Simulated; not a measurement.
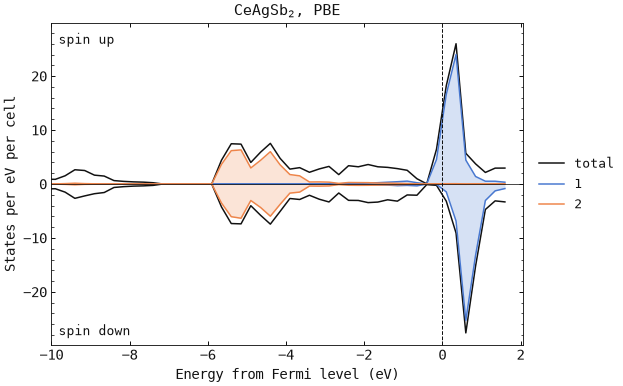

Density of states. Energies are counted from the Fermi level. The partial curves are projected on Löwdin-orthogonalised atomic shells. Spin-down states are drawn negative.

Calculation on CeAgSb2, space group P1, 8 atoms in the cell; a = 4.35 Å, b = 4.39 Å, c = 10.96 Å, α = 89.80°, β = 92.10°, γ = 86.97°.

Method: DFT with PBE, PAW plane waves, spin-polarised, 4×4×2 k mesh, 420 eV cutoff, Methfessel-Paxton smearing of 0.014 eV.

> The numbered curves are projections. Which is which? The candidates: Ag 4d, Ce 4f.

1 is Ce 4f; 2 is Ag 4d.

> What is the density of states at the Fermi level?

It is a metal. The density of states at the Fermi level isn't well fixed here: it changes fast, and within 0.3 eV it runs from 2.8 to 32 per eV and cell.

The run may have settled in a state above the lowest, so this need not be the ground state. The cell is at 6 GPa in this functional.

The run behind this (8 atoms in its input) took 2.4 min of wall time on one thread (processor not recorded). The program was a development build.
